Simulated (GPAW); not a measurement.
# Eigenchannels: B chain with a P atom on top of one atom

The transmission of a B chain with a P atom on top of one atom is taken apart here into eigenchannels, independent ways through the junction (PBE in GPAW, DZP basis). They are numbered by size at each energy, so that one number can stand for different waves at different energies. The atoms stand where they were built, without relaxation. Both spins are treated alike.

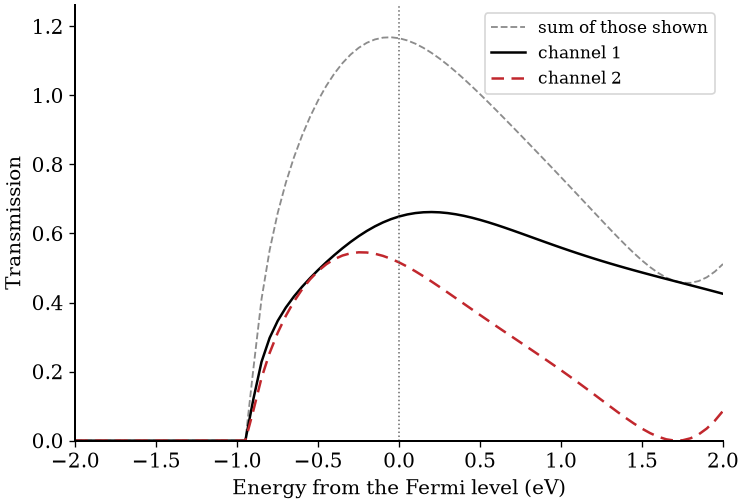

At the Fermi level channel 1, channel 2 and channel 3 pass 0.65, 0.52 and 0.00 of an electron wave for each spin. In this window channel 2 passes more than a tenth only between −0.85 and 1.30 eV. The leads are straight, evenly spaced chains, which a free chain of such atoms needn't be.

Unless a measurement is named, the values are calculated.

Run time: 37 s on 1 thread of Arm Neoverse V1, shared host (GPAW, transmission, PBE, LCAO, B13P, 14 atoms, k-mesh 1×1×4, basis dzp, transverse mesh 1×1).
